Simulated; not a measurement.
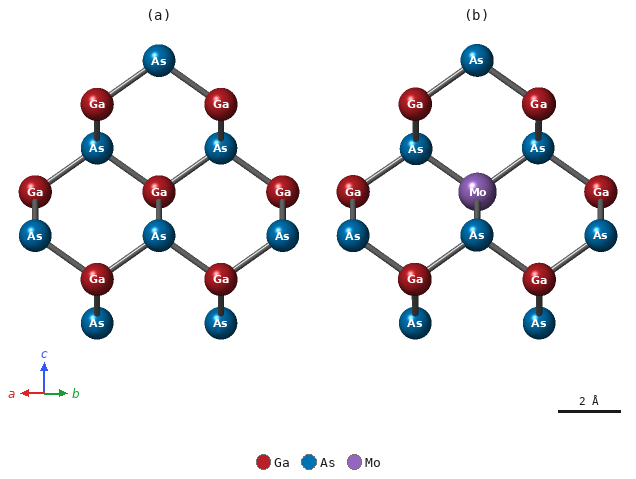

Left: perfect GaAs. Right: the same region with one point defect, after relaxing the atoms in a supercell of 64 sites. Style: ball-and-stick. Shown: the atoms within 5.4 Å of one point, in a slice 4.2 Å thick across the line of sight, along [110].

Theory: DFT, PBEsol, PAW, plane waves. Set-up: plane-wave cutoff 420 eV; k-point mesh 1 × 1 × 1; mesh shifted by (0.25, 0.25, 0.25); collinear spin. Fermi-Dirac smearing of 0.01 eV. The axes drawn are those of the host's conventional cell.

### Which defect is it?

A gallium atom is replaced by molybdenum.

The charge state of the cell is 0.

### What does the relaxation do around it?

In the host the Ga atom has 4 As at 2.45 Å; the Mo atom ends with 4 As at 2.42 to 2.43 Å. Of the host's atoms, an arsenic atom moves furthest from its site, by 0.04 Å. The cell's net moment is 1.00 μB.

A run of the PBEsol relaxation behind this (64 atoms in its input) needed 10 s of wall time on one NVIDIA GB200 GPU, with 8 threads of Arm Neoverse V2. The machine was shared, and the program was a development build.
